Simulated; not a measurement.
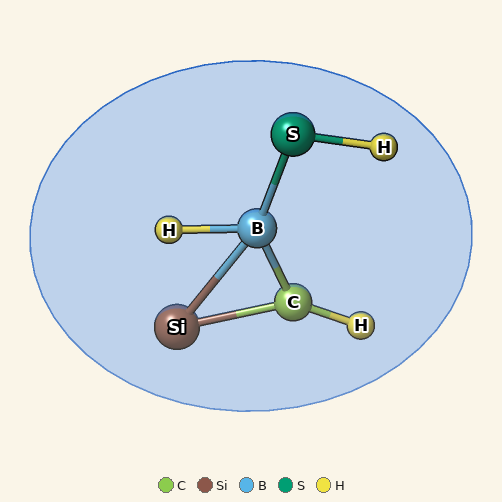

All proper rotation axes (lines) and mirror planes (discs) of the structure are drawn in. Distant atoms are faded towards the background colour. The computed structure is the end point of a PBE0-D4/def2-TZVP optimisation. No frequency run is at hand to confirm it as a minimum.

> Name the symmetry elements and the point group.

It has 1 mirror plane. Point group Cs. The group has 2 operations. The geometry is achiral, and symmetry allows a dipole moment.

Cost: the PBE0-D4/def2-TZVP run behind this (7 atoms in its input) took 15 s of wall time on 2 threads of Intel Xeon Platinum 8488C. The host was shared, and the program was a development build.
